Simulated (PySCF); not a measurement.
## Electronic structure of C8H14Al2 ((Me2Al-mu-CCH)2) in real space

The calculation's input:

```
{"job": {"kind": "uv", "xc": "B3LYP", "basis": "def2-SVPD", "ip": false, "nstates": 15}, "charge": 0, "multiplicity": 1}
Al    -0.541405    -0.317047    -1.272008
C     -0.871753     1.220660    -2.437326
C     -0.854555    -2.207443    -1.670229
C     -1.430465     0.103437     0.576028
C     -2.572399     0.187278     1.017539
Al     0.533246     0.309721     1.280240
C      0.877795    -1.189441     2.491111
C      0.827651     2.216231     1.613959
C      1.423717    -0.143939    -0.556447
C      2.551433    -0.251812    -1.028048
H     -1.940058     1.301636    -2.698761
H     -0.577223     2.163972    -1.950076
H     -0.302652     1.140533    -3.378485
H     -0.569285    -2.853355    -0.824561
H     -1.919379    -2.395759    -1.887619
H     -0.272163    -2.531181    -2.548892
H     -3.574114     0.261693     1.407769
H      0.603937    -2.151823     2.030102
H      1.944862    -1.242477     2.764804
H      0.298845    -1.089788     3.424350
H      1.890619     2.425731     1.820723
H      0.243506     2.563871     2.482322
H      0.530931     2.827202     0.746568
H      3.541218    -0.348419    -1.443081
```

Run with:

```sh
OMP_NUM_THREADS=2 python probes_run.py task.json out
```

Geometry: PBE0-D3(BJ)/def2-SVP.

Theory: B3LYP/def2-SVPD, SCF density, gas phase (PySCF 2.14.0).

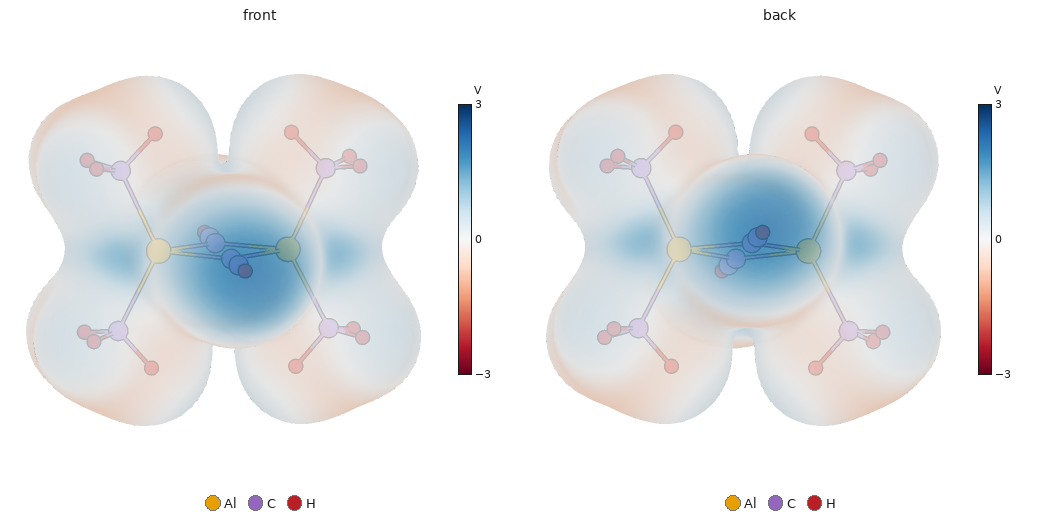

Figure 1. The molecular electrostatic potential painted on the density surface at 0.002 e/bohr³, seen from the front and from behind; the colour scale runs from red (negative) to blue (positive).

Where is the surface potential most negative and most positive?

The most negative region (about −0.6 V, or −14 kcal/mol for a unit charge) lies over C2, C3, C7 and C8, the most positive (about +2.0 V, or +46 kcal/mol for a unit charge) over H17 and H24.

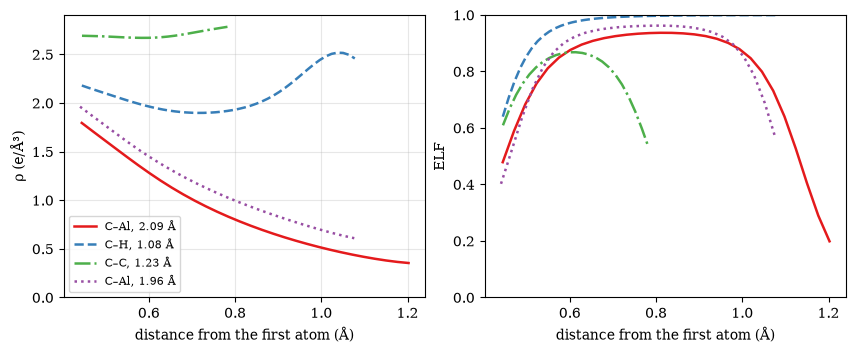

Figure 2. Total electron density and electron localisation function along straight lines between neighbouring atoms. The curves leave out the atomic cores.

What can be read from the curves?

C–Al (2.09 Å): ρ at the midpoint is about 0.47 e/Å³; the ELF peaks at about 0.95 between the atoms: a polar covalent bond.
C–H (1.08 Å): ρ is about 2 e/Å³ halfway; the ELF climbs to about 1 towards the hydrogen, as it does in any bond to H: an ordinary covalent bond to hydrogen.
C–C (1.23 Å): ρ is about 2.7 e/Å³ halfway; the ELF peaks at about 0.85 between the atoms: a short, multiple covalent bond.
C–Al (1.96 Å): ρ is about 0.72 e/Å³ halfway; the ELF peaks at about 0.95 between the atoms (a polar covalent bond).

Cost: the TDDFT B3LYP/def2-SVPD run behind this (24 atoms in its input) needed 71 s (wall time) on 2 threads of Intel Xeon 6975P-C, with a peak memory of 2 GiB. The host was shared, so the time is rough.
